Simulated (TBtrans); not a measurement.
# What passes: B chain with CO on top of one atom

The transmission of a B chain with CO on top of one atom, at zero bias (PBE in SIESTA and TBtrans, DZP basis). The grey steps count the channels that the perfect lead has open at each energy, the most that could pass. The atoms stand where they were built, without relaxation. Both spins are treated alike.

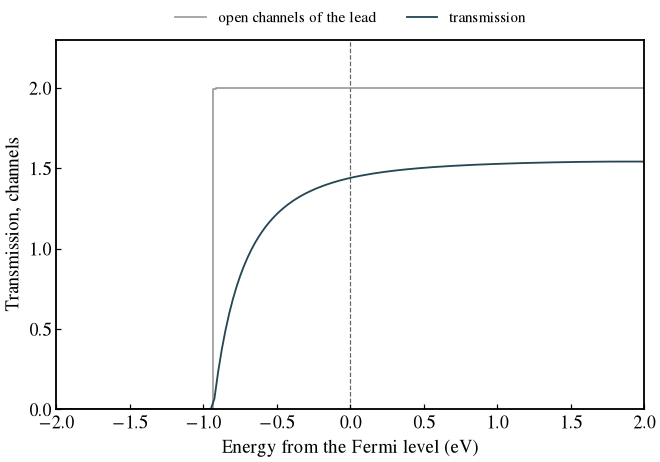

At the Fermi level the lead offers two channels for each spin, of which 1.44 get through. That makes a conductance of 1.44 G₀ (G₀ = 2e²/h). The leads are straight, evenly spaced chains, which a free chain of such atoms needn't be.

Unless a measurement is named, the values are calculated.

Cost of the run (TBtrans, transmission, PBE, B15CO, 17 atoms, k-mesh 1×1×2, basis DZP, transverse mesh 1×1): 3 s of wall time on 2 MPI ranks of Arm Neoverse V1, shared host. The earlier runs whose files it reads are not counted.
